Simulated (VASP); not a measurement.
# ZnSe(110): electron bands

ZnSe(110) as a slab 17 Å thick; a = 4.055 Å and b = 5.734 Å in the plane. The bands below were taken from a PBE calculation by VASP (a plane-wave cutoff of 320 eV and 6 × 4 × 1 k-points). Dots are the computed points. Zero is the top of the valence band.

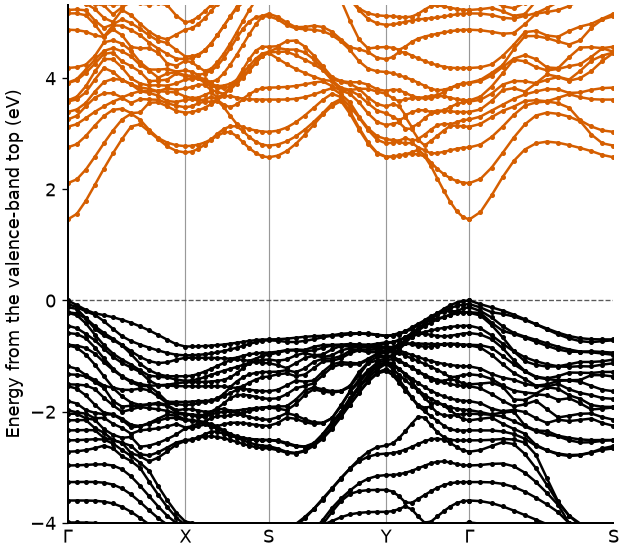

Both band edges lie at Γ on this path. The gap is 1.46 eV and direct on this path, to within 0.01 eV. A slab this thin needn't have the gap of the bulk. Spin–orbit coupling isn't included.

Run time: 2.5 min on 4 MPI ranks of Intel Xeon 6975P-C (Granite Rapids), shared host (VASP, SCF and bands, PBE, ZnSe, 18 atoms, k-mesh 6×4×1, cutoff 320 eV).
